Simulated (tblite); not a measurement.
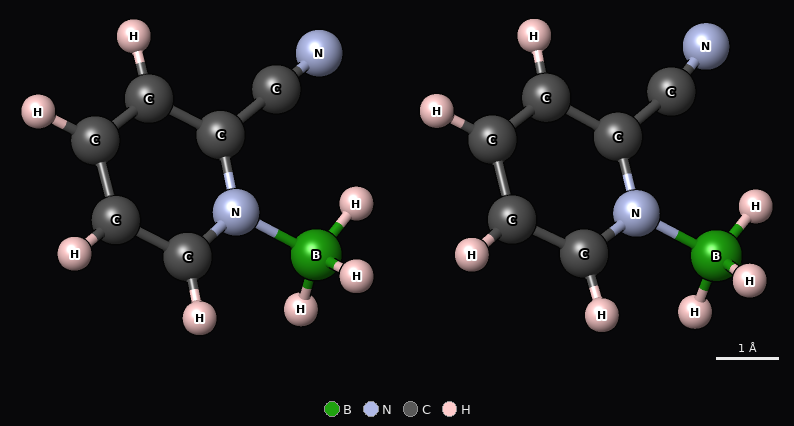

Two geometries of C₆H₇BN₂, drawn at one scale. One is the start of a relaxation, the other its converged end. Style: ball-and-stick. Shown at a tilt.

These are results of GFN2-xTB geometry optimisation, gas phase (tblite 0.8.0), not measurements. 

### Which one is relaxed?

The right one is the relaxed one. The energy falls by 0.322 eV in 28 geometry steps. The atom that moves furthest after the best rigid fit is an N atom (0.21 Å). By element the largest moves are N 0.21 Å, H 0.12 Å, C 0.06 Å, B 0.05 Å. Some distances before and after: C–C 1.455 → 1.421 Å, C–H 1.101 → 1.078 Å, B–H 1.176 → 1.196 Å, C–C 1.386 → 1.397 Å. Among the angles between lasting bonds that change: N–C–H 125.2° → 115.2°, C–C–N 178.6° → 170.2°, H–B–H 105.9° → 113.5°. Cost: 0.13 s on 1 thread of Arm Neoverse V2, on a shared host.
